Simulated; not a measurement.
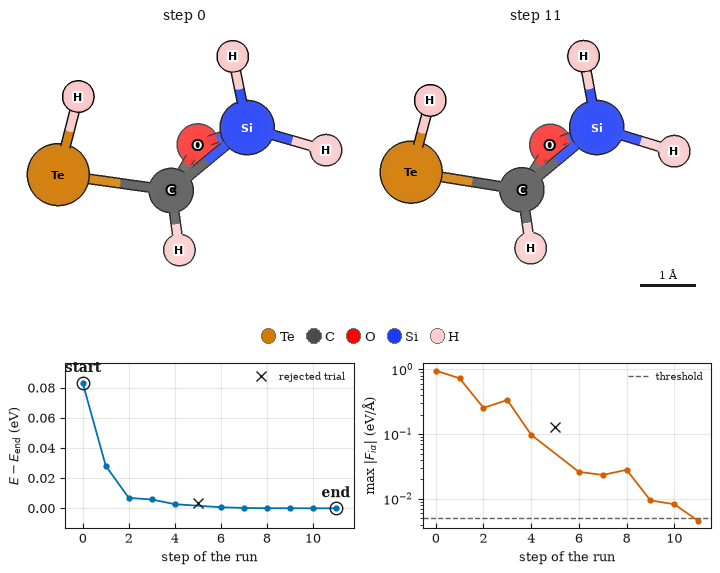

First and last geometry of a relaxation of CH4OSiTe, with the history of the run. The picture is a ball-and-stick view, seen at a tilt.

The start comes from PBE-D4/def2-SVP.

These are results of RKS PBE0-D4/def2-TZVP, not measurements. Settings: force threshold 0.005 eV/Å; at most 150 steps.

Read the history and describe the run.

Answer. It converged. The atom that moves furthest after the best rigid fit is an H atom (0.11 Å). Largest moves by element: H 0.11 Å, Te 0.08 Å, Si 0.04 Å, O 0.03 Å, C 0.02 Å. Some distances before and after: O–Si 1.723 → 1.665 Å, C–Te 2.184 → 2.126 Å, C–Si 1.834 → 1.802 Å, H–Te 1.683 → 1.659 Å. After 10 accepted moves (11 points after the start) the energy has fallen by 0.083 eV. The largest force component goes from 0.96 to 0.0046 eV/Å. The line search rejected the trial step at point 5 of the run, counted from 0. The run took 36 s on 4 threads of Arm Neoverse V1, with other jobs on the host.
